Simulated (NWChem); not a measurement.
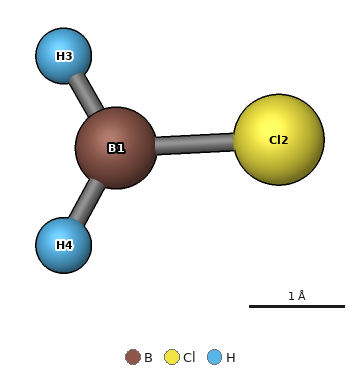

*The input geometry (ball-and-stick view, seen at a tilt; atoms are numbered from 1 in the order of the input).*

Bond lengths as drawn: B–Cl 1.73 Å and B–H 1.19 Å.

**Single-point calculation of BH₂Cl**

System: BH₂Cl.
Method: B3LYP/6-311+G**, RKS, dispersion D2 (NWChem 7.3.0).

Input file
```
start mymol
title "BClH2 energy"
memory total 2200 mb
charge 0

geometry units angstroms noautosym nocenter noautoz
  B        3.348320      -0.436900      -2.470450
  Cl       2.988140      -0.570130      -4.160490
  H        4.390060      -0.863090      -2.083540
  H        2.539910       0.075510      -1.763170
end

basis "ao basis" spherical bse
  * library 6-311+G**
end

dft
  xc b3lyp
  mult 1
  disp vdw 2
  grid fine
  convergence energy 1e-08
  maxiter 100
  mulliken
  print low
end

task dft energy
```

Hardware: 1 thread of Intel Xeon @ 2.50GHz (Skylake/Cascade Lake), 16 GiB of memory available, shared host.

Run as:
```bash
nwchem mymol.nw > mymol.out
```

The program's output
```
Northwest Computational Chemistry Package (NWChem) 7.3.0
             --------------------------------------------------------

           Job information
           ---------------

    nwchem branch   = 7.3.0
    use scalapack   = T
    input           = mymol.nw
    prefix          = mymol.
    data base       = ./mymol.db
    status          = startup
    nproc           =        1

           Memory information
           ------------------

    heap     =     72089596 doubles =      550.0 Mbytes
    stack    =     72089601 doubles =      550.0 Mbytes
    global   =    144179200 doubles =     1100.0 Mbytes (distinct from heap & stack)
    total    =    288358397 doubles =     2200.0 Mbytes
    verify   = yes
    hardfail = no

           Directory information
           ---------------------

  0 permanent = .
  0 scratch   = .

                                NWChem Input Module
                                -------------------

                                   BClH2 energy
                                   ------------

 Scaling coordinates for geometry "geometry" by  1.889725989
 (inverse scale =  0.529177249)

                             Geometry "geometry" -> ""
                             -------------------------

 Output coordinates in angstroms (scale by  1.889725989 to convert to a.u.)

  No.       Tag          Charge          X              Y              Z
 ---- ---------------- ---------- -------------- -------------- --------------
    1 B                    5.0000     3.34832000    -0.43690000    -2.47045000
    2 Cl                  17.0000     2.98814000    -0.57013000    -4.16049000
    3 H                    1.0000     4.39006000    -0.86309000    -2.08354000
    4 H                    1.0000     2.53991000     0.07551000    -1.76317000

      Atomic Mass
      -----------

      B                 11.009310
      Cl                34.968850
      H                  1.007825

 Effective nuclear repulsion energy (a.u.)      37.7831424111

            Nuclear Dipole moment (a.u.)
            ----------------------------
        X                 Y               Z
 ---------------- ---------------- ----------------
   140.7277998833   -23.9320379399  -164.2687590298

            XYZ format geometry
            -------------------
     4
 geometry
 B                     3.34832000    -0.43690000    -2.47045000
 Cl                    2.98814000    -0.57013000    -4.16049000
 H                     4.39006000    -0.86309000    -2.08354000
 H                     2.53991000     0.07551000    -1.76317000

 ==============================================================================
                                internuclear distances
 ------------------------------------------------------------------------------
       center one      |      center two      | atomic units |  angstroms
 ------------------------------------------------------------------------------
    2 Cl               |   1 B                |     3.27513  |     1.73312
    3 H                |   1 B                |     2.24914  |     1.19019
    4 H                |   1 B                |     2.24896  |     1.19010
 ------------------------------------------------------------------------------
                         number of included internuclear distances:          3
 ==============================================================================

 ==============================================================================
                                 internuclear angles
 ------------------------------------------------------------------------------
        center 1       |       center 2       |       center 3       |  degrees
 ------------------------------------------------------------------------------
    2 Cl               |   1 B                |   3 H                |   118.12
    2 Cl               |   1 B                |   4 H                |   118.13
    3 H                |   1 B                |   4 H                |   123.75
 ------------------------------------------------------------------------------
                            number of included internuclear angles:          3
 ==============================================================================

 Summary of "ao basis" -> "" (spherical)
 ------------------------------------------------------------------------------
       Tag                 Description            Shells   Functions and Types
 ---------------- ------------------------------  ------  ---------------------
 *                         6-311+G**                  on all atoms

                                 NWChem DFT Module
                                 -----------------

                                   BClH2 energy

                      Basis "ao basis" -> "ao basis" (spherical)
                      -----
  [basis functions not shown]

 Summary of "ao basis" -> "ao basis" (spherical)
 ------------------------------------------------------------------------------
       Tag                 Description            Shells   Functions and Types
 ---------------- ------------------------------  ------  ---------------------
 B                         6-311+G**                10       22   5s4p1d
 Cl                        6-311+G**                14       30   7s6p1d
 H                         6-311+G**                 4        6   3s1p

  Caching 1-el integrals
   Time after variat. SCF:      0.3

     ---------------------------------------------
      Total Density - Mulliken Population Analysis
     ---------------------------------------------

    Atom       Charge   Shell Charges
 -----------   ------   -------------------------------------------------------
    1 B    5     4.81   1.13  0.86  0.31  0.74  0.78  0.47  0.39  0.03  0.03  0.07
    2 Cl  17    17.15   0.78  1.19  0.91  1.08  0.99  0.99  7.41 -1.50  1.05  3.11  1.31 -0.05 -0.12  0.01
    3 H    1     1.02   0.25  0.57  0.19  0.01
    4 H    1     1.02   0.25  0.57  0.19  0.01
   Time prior to 1st pass:      0.3

           Memory utilization after 1st SCF pass:
           Heap Space remaining (MW):       37.45            37449916
          Stack Space remaining (MW):       72.09            72089100

   convergence    iter        energy       DeltaE   RMS-Dens  Diis-err    time
 ---------------- ----- ----------------- --------- --------- ---------  ------
 d= 0,ls=0.0,diis     1   -486.2728077410 -5.24D+02  9.09D-03  7.28D-01     1.0
 d= 0,ls=0.0,diis     2   -486.2789332956 -6.13D-03  8.92D-03  1.87D-01     1.6
 d= 0,ls=0.0,diis     3   -486.2936857048 -1.48D-02  3.93D-03  9.16D-02     2.3
 d= 0,ls=0.0,diis     4   -486.3071365597 -1.35D-02  3.33D-04  7.32D-04     3.0
 d= 0,ls=0.0,diis     5   -486.3072223202 -8.58D-05  5.93D-05  2.76D-05     3.6
  Resetting Diis
 d= 0,ls=0.0,diis     6   -486.3072255655 -3.25D-06  1.48D-05  1.26D-06     4.3
 d= 0,ls=0.0,diis     7   -486.3072257358 -1.70D-07  2.11D-06  8.53D-09     5.0
 d= 0,ls=0.0,diis     8   -486.3072257369 -1.14D-09  7.37D-07  3.37D-09     5.6

         Total DFT energy =     -486.307225736927
      One electron energy =     -744.318407843091
           Coulomb energy =      253.282324053683
    Exchange-Corr. energy =      -33.053034623962
 Nuclear repulsion energy =       37.783142411127

    Dispersion correction =       -0.001249734683

 Numeric. integr. density =       24.000000203916

     Total iterative time =      5.4s

     ---------------------------------------------
      Total Density - Mulliken Population Analysis
     ---------------------------------------------

    Atom       Charge   Shell Charges
 -----------   ------   -------------------------------------------------------
    1 B    5     5.05   1.13  0.86  0.44  0.71  0.95  0.40  0.41  0.03  0.03  0.09
    2 Cl  17    16.99   0.78  1.19  0.89  1.09  1.02  0.98  7.43 -1.52  1.11  2.90  1.26 -0.04 -0.12  0.02
    3 H    1     0.98   0.27  0.55  0.15  0.01
    4 H    1     0.98   0.27  0.55  0.15  0.01

     -------------------------------------------
      Total Density - Lowdin Population Analysis
     -------------------------------------------

    Atom       Charge   Shell Charges
 -----------   ------   -------------------------------------------------------
    1 B    5     5.16   1.07  0.90  0.42  0.48  1.01  0.30  0.62  0.07  0.08  0.21
    2 Cl  17    16.82   0.90  1.08  0.93  1.04  0.83  0.75  4.50  0.93  1.70  2.60  1.20  0.13  0.21  0.02
    3 H    1     1.01   0.26  0.47  0.24  0.03
    4 H    1     1.01   0.26  0.47  0.24  0.03

 Task  times  cpu:        5.6s     wall:        5.6s
 Total times  cpu:        5.6s     wall:        5.6s
```

Key numbers

| quantity | value |
| --- | --- |
| outcome | converged |
| total energy | −486.307226 hartree |
| dispersion energy | −0.001250 hartree |
| wall time | 6.3 s |
| peak memory | 0.11 GiB |
